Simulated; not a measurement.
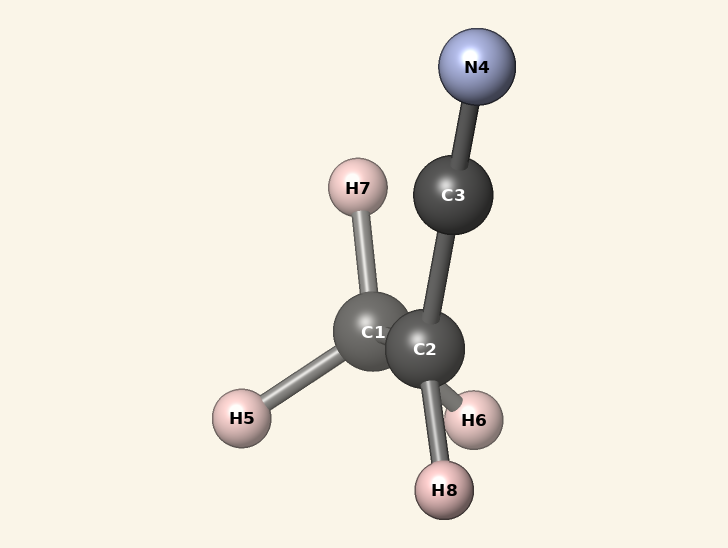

C1 lies behind C2. The molecule seen a little off the C2–C1 bond, C2 in front. Atoms fade into the background with distance from the viewer. Charge +1, singlet. Computed geometry: PBE0-D4/def2-TZVP optimisation. No frequency run is at hand to confirm it as a minimum.

> What is the torsion angle C3–C2–C1–H5? The sign is positive where the front bond must turn clockwise to cover the back bond.

−126°, anticlinal.

The PBE0-D4/def2-TZVP run behind this (8 atoms in its input) took 21 s (wall time) on 2 threads of Arm Neoverse V1. The host was shared, and the program was a development build.
